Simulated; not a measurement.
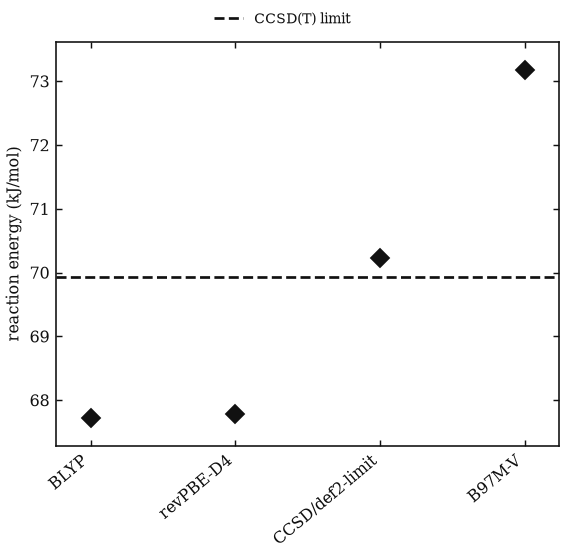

Electronic reaction energy of CH₆S₂Si (C[SiH2]SS) + CH₅BFN (CNBF) → C₂H₇BFN (CN(C)BF) + SiH₄S₂ ([SiH3]SS) (SMILES in brackets) at several levels (functionals in def2-TZVPP unless a basis is named), isolated molecules at PBE0-D4 triple-zeta geometries, minima by their frequencies, no zero-point or thermal terms. The line is frozen-core CCSD(T) at the basis limit (MP2 extrapolated from triple and quadruple zeta, plus CCSD(T) less MP2 in a smaller set). No dispersion term is added to BLYP.

Q: Which level comes closest to the line (CCSD(T) limit), and which misses most?

A: Closest CCSD/def2-limit (70.2 kJ/mol), against 69.9 kJ/mol; farthest B97M-V (73.2 kJ/mol).

Q: What range do the values span, the line included?

A: From 67.7 kJ/mol (BLYP) to 73.2 kJ/mol (B97M-V).

Known limits of this run: one conformer of each flexible molecule.
